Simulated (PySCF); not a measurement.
## Run report: CClO (charge +1), single-point calculation

The run: single-point calculation of CClO, charge +1, SMILES [O+]#CCl. Method and program: RPA/STO-3G, RHF (PySCF 2.14.0).

The geometry comes from this level: GFN2-xTB.

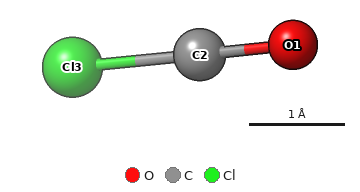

Figure 1. The input geometry (ball-and-stick view, seen at an oblique angle; atoms are numbered from 1 in the order of the input).

### Input (job.py)
```python
from pyscf import gto, scf
from pyscf.gw.rpa import RPA

mol = gto.M(
    atom='''
O       -0.677350       1.027910      -0.255880
C       -0.074560       0.109500      -0.028570
Cl       0.751910      -1.137410       0.284450
''',
    verbose=4,
    basis='sto-3g',
    charge=1,
    max_memory=1860,
    spin=0,
)

mf = scf.RHF(mol)
mf.conv_tol = 1e-10
mf.kernel()
if not mf.converged:
    mf = mf.newton().run(mf.mo_coeff, mf.mo_occ)

rpa = RPA(mf, frozen=7)
rpa.kernel()
e_exx = mf.e_tot
energy = e_exx + rpa.e_corr
print(f'total energy: {energy:.8f} hartree')
```

Launched with:
```bash
OMP_NUM_THREADS=1 python job.py
```

### What the program printed
```
PySCF version 2.14.0

[INPUT] num. atoms = 3
[INPUT] num. electrons = 30
[INPUT] charge = 1
[INPUT] spin (= nelec alpha-beta = 2S) = 0
[INPUT] symmetry False subgroup None
[INPUT] Mole.unit = angstrom
[INPUT] Symbol           X                Y                Z      unit          X                Y                Z       unit  Magmom
[INPUT]  1 O     -0.677350000000   1.027910000000  -0.255880000000 AA   -1.280005990474   1.942468380702  -0.483543120754 Bohr   0.0
[INPUT]  2 C     -0.074560000000   0.109500000000  -0.028570000000 AA   -0.140897979848   0.206925010640  -0.053989475379 Bohr   0.0
[INPUT]  3 Cl     0.751910000000  -1.137410000000   0.284450000000 AA    1.420903970322  -2.149393391342   0.537532596133 Bohr   0.0

nuclear repulsion = 85.1149874192231
number of shells = 11
number of NR pGTOs = 57
number of NR cGTOs = 19
basis = sto-3g
ecp = {}

******** <class 'pyscf.scf.hf.RHF'> ********
method = RHF
initial guess = minao
damping factor = 0
level_shift factor = 0
DIIS = <class 'pyscf.scf.diis.CDIIS'>
diis_start_cycle = 1
diis_space = 8
diis_damp = 0
SCF conv_tol = 1e-10
SCF conv_tol_grad = None
SCF max_cycles = 50
direct_scf = True
direct_scf_tol = 1e-13
Set gradient conv threshold to 1e-05
Initial guess from minao.
init E= -566.39841625994
  HOMO = -0.464316807477721  LUMO = 0.161459352200496  gap/eV = 17.02824
cycle= 1 E= -565.281434250786  delta_E= 1.12  |g|= 0.765  |ddm|= 2.78
  HOMO = -0.794630389509745  LUMO = -0.188439609093268  gap/eV = 16.49529
cycle= 2 E= -565.355328131772  delta_E= -0.0739  |g|= 0.676  |ddm|= 1.54
  HOMO = -0.796680959787979  LUMO = -0.156721458540137  gap/eV = 17.41419
cycle= 3 E= -565.463057460446  delta_E= -0.108  |g|= 0.0526  |ddm|= 0.673
  HOMO = -0.807147048597258  LUMO = -0.123213930340718  gap/eV = 18.61077
cycle= 4 E= -565.464619887871  delta_E= -0.00156  |g|= 0.0235  |ddm|= 0.113
  HOMO = -0.804583175285814  LUMO = -0.124768148741534  gap/eV = 18.49871
cycle= 5 E= -565.464904691818  delta_E= -0.000285  |g|= 0.00441  |ddm|= 0.0631
  HOMO = -0.804650594526742  LUMO = -0.125218579818618  gap/eV = 18.48829
cycle= 6 E= -565.464917105765  delta_E= -1.24e-05  |g|= 0.000808  |ddm|= 0.0149
  HOMO = -0.80467814886958  LUMO = -0.124967116788789  gap/eV = 18.49588
cycle= 7 E= -565.464917379274  delta_E= -2.74e-07  |g|= 7.57e-05  |ddm|= 0.00214
  HOMO = -0.804674243003265  LUMO = -0.124955097308561  gap/eV = 18.49610
cycle= 8 E= -565.464917381216  delta_E= -1.94e-09  |g|= 7.61e-06  |ddm|= 0.000159
  HOMO = -0.804674367083719  LUMO = -0.124956392783965  gap/eV = 18.49607
cycle= 9 E= -565.464917381243  delta_E= -2.72e-11  |g|= 1.6e-06  |ddm|= 1.93e-05
  HOMO = -0.80467443178662  LUMO = -0.124956305874448  gap/eV = 18.49607
Extra cycle  E= -565.464917381244  delta_E= -7.96e-13  |g|= 6.71e-07  |ddm|= 3.54e-06
converged SCF energy = -565.464917381244

******** <class 'pyscf.gw.rpa.RPA'> ********
method = RPA
nocc = 8  nmo = 12
frozen orbitals = 7
mem_avail = 1735.74  mem_blk = 0.00  auxlen = 158

******** <class 'pyscf.df.df.DF'> ********
auxbasis = auxmol.basis = {'O': 'def2-svp-ri', 'C': 'def2-svp-ri', 'Cl': 'def2-svp-ri'}
Lowest orbital energy difference:  6.7972e-01
E(RPA) = -565.442852646353  E_corr = -0.15705923337408  E_hf = -565.285793412979
total energy: -565.62197661 hartree
```

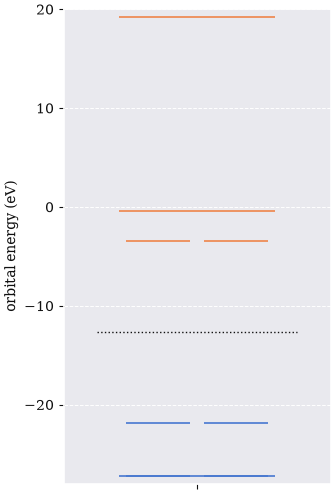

Figure 2. Orbital energies near the frontier (SCF reference); the dotted line parts filled from empty levels, and levels within 0.02 eV of each other stand side by side. Highest filled −21.90 eV, lowest empty −3.40 eV, 18.50 eV apart.

### Summary

- outcome: converged
- total energy: −565.621977 hartree
- SCF energy: −565.464917 hartree
- correlation energy: −0.157059 hartree
- basis functions: 19
- HOMO of the SCF reference: −21.90 eV
- LUMO of the SCF reference: −3.40 eV
- hardware: 1 thread of Arm Neoverse V1, 24 GiB of memory available, shared host
- wall time: 0.93 s
- peak memory: 0.12 GiB

Also noted for this run: dipole of an ion depends on the origin.
